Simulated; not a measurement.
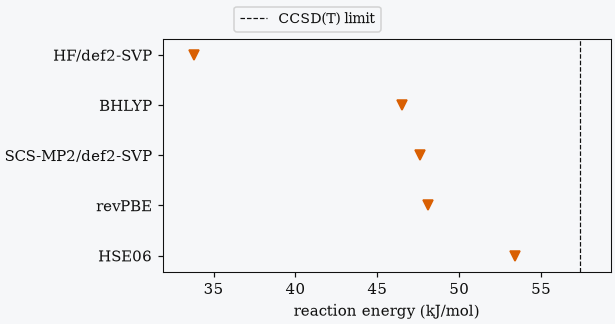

Electronic reaction energy of C₄H₉Cl (CC(C)CCl) + SiHOCl₃ (O[Si](Cl)(Cl)Cl) → CH₃Cl₃OSi (CO[Si](Cl)(Cl)Cl) + C₃H₇Cl (CCCCl) (SMILES in brackets) at several levels (functionals in def2-TZVPP unless a basis is named), isolated molecules at PBE0-D4 triple-zeta geometries, minima by their frequencies, no zero-point or thermal terms. The line is frozen-core CCSD(T) at the basis limit (MP2 extrapolated from triple and quadruple zeta, plus CCSD(T) less MP2 in a smaller set). The distance of HF/def2-SVP and SCS-MP2/def2-SVP to the limit includes basis error.

**Which level comes closest to the line (CCSD(T) limit), and which misses most?**

Closest HSE06 (53.4 kJ/mol), against 57.4 kJ/mol; farthest HF/def2-SVP (33.8 kJ/mol).

**What do zero-point energy and temperature add?**

Zero-point change 2.2 kJ/mol; at 298.15 K and 1 bar the CCSD(T) limit plus thermal terms gives an enthalpy of reaction of 60.1 and a free energy of 57.2 kJ/mol (harmonic PBE0-D4 modes, ideal gas).

Caveats: one conformer of each flexible molecule.
